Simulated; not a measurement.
# Single-point calculation of CH5OSi

System: CH5OSi, multiplicity 2.
Method: B3LYP/def2-SVP, UKS.

The geometry was optimised with B3LYP/def2-SVP.

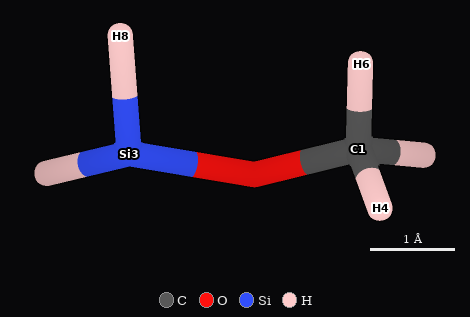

The structure as given in the input (stick view, seen at a tilt; atoms are numbered from 1 in the order of the input). Bond lengths as drawn: C–H 1.10 to 1.11 Å, C–O 1.41 Å, H–Si 1.49 to 1.51 Å and O–Si 1.67 Å.

## Summary

```json
{"quantity": "outcome", "value": "converged"}
{"quantity": "total energy", "value": "−405.636438 hartree"}
{"quantity": "basis functions", "value": "71"}
{"quantity": "⟨S²⟩", "value": "0.751"}
{"quantity": "SCF solution under orbital rotations", "value": "stable"}
{"quantity": "hardware", "value": "1 thread of Arm Neoverse N1, 24 GiB of memory available, shared host"}
{"quantity": "wall time", "value": "4.8 s"}
{"quantity": "peak memory", "value": "0.15 GiB"}
```

## Input
```yaml
crystal:
  periodic: [false, false, false]
  atoms:
    - {symbol: C, position_ang: [-0.293086, 1.169767, -0.690676]}
    - {symbol: O, position_ang: [-0.748274, -0.034206, -0.118817]}
    - {symbol: Si, position_ang: [0.185577, -1.187020, 0.651847]}
    - {symbol: H, position_ang: [0.249536, 0.991951, -1.637459]}
    - {symbol: H, position_ang: [-1.165433, 1.804727, -0.912477]}
    - {symbol: H, position_ang: [0.376200, 1.729575, -0.009855]}
    - {symbol: H, position_ang: [-0.781789, -2.122142, 1.302846]}
    - {symbol: H, position_ang: [1.063669, -0.533652, 1.687491]}
basis:
  gaussian: {orbitals: def2-SVP}
magnetization: {spin_polarized: true, initial_magnetization: 1}
hamiltonian: {xc: {name: B3LYP}}
```

Run as:
```bash
dft run molecule.yaml --threads 1 --pin off --max-ram 3480MiB --events-out events.jsonl --progress --plain --runs-dir runs
```

## Log
```
Functional definition: B3LYP
  name "B3LYP"
  parameter a0 = 0.2
  parameter ax = 0.72
  parameter ac = 0.81
  exchange = (1 - a0 - ax)*slater_x + ax*b88_x + a0*exact_x
  correlation = (1 - ac)*vwn_rpa_c + ac*lyp_c
701 factors; integrals over basis functions are off by at most 1.2e-3 eV
mean field evaluation 1: about -11033.4522 eV, gradient 3.2e1 eV
mean field evaluation 2: about -11020.0707 eV, gradient 6.5e1 eV
mean field evaluation 4: about -11037.7930 eV, gradient 3.2e0 eV
mean field evaluation 8: about -11037.9295 eV, gradient 8.7e-2 eV
mean field evaluation 16: about -11037.9296 eV, gradient 1.5e-4 eV
mean field -11037.92956468 eV, -405.6364297246 hartree, gradient 3.8e-5 eV, S^2 0.751349; 0 other end points of the search recorded, 0 dependent functions left out
reference -11037.92979201 eV, -405.6364380790 hartree; 17, 16 occupied and 54, 55 virtual orbitals, 701 factors
Total energy: -11037.92979201 eV, -405.6364380790 hartree
```
